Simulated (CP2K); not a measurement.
# Silylacetylene: bond lengths and angles

Silylacetylene (C₂H₄Si), its geometry optimised with PBE in CP2K. Hydrogen atoms carry no label.

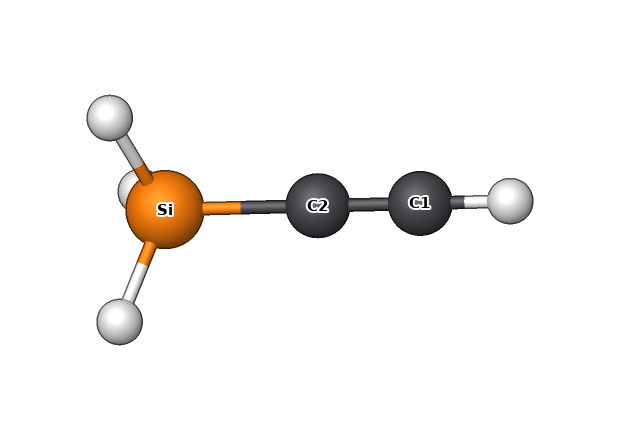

Among the bonds without hydrogen the shortest is a C–C bond with 1.218 Å, the longest a C–Si bond with 1.821 Å.

| bond | length (Å) |
| --- | --- |
| C1–C2 | 1.218 |
| C2–Si | 1.821 |

| angle | degrees |
| --- | --- |
| C1–C2–Si | 179.9 |

Measured cost: 2.9 min on 2 threads of Intel Xeon 6975P-C (Granite Rapids), shared host (CP2K, relaxation, PBE, C2H4Si, 7 atoms, basis TZV2P-MOLOPT).
